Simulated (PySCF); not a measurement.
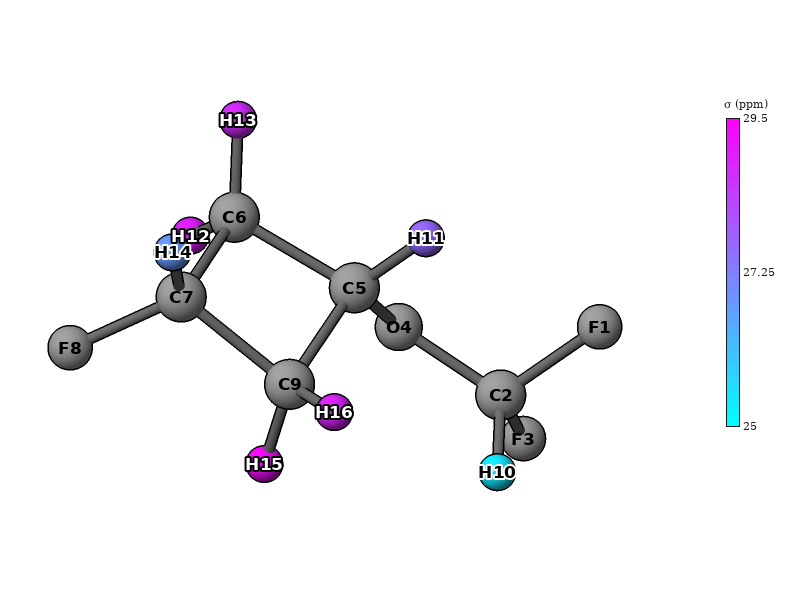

Atoms are coloured by their isotropic NMR shieldings (H only, the others grey). Geometry: an end point of a reaction path computed with GFN2-xTB. Properties computed with GIAO PBE0/pcSseg-1 NMR shielding, non-relativistic, gas phase (PySCF 2.14.0).

Q: Which H atom is the most shielded (lowest chemical shift)?

A: H15 (29.30 ppm).

Q: Which H atom is the least shielded (highest chemical shift)?

A: H10 (25.42 ppm).

Q: How wide is the range of H shifts?

A: 3.88 ppm.

Give the isotropic NMR shieldings of the H atoms atom by atom.

```tsv
atom	σ (ppm)
H10	25.42
H11	27.64
H12	28.92
H13	28.74
H14	26.81
H15	29.30
H16	28.87
```

The PBE0/pcSseg-1 NMR shielding run behind this (16 atoms in its input) needed 40 s of wall time on one thread of Arm Neoverse N1, with a peak memory of 0.9 GiB. The host was shared with other jobs, which can slow a run.
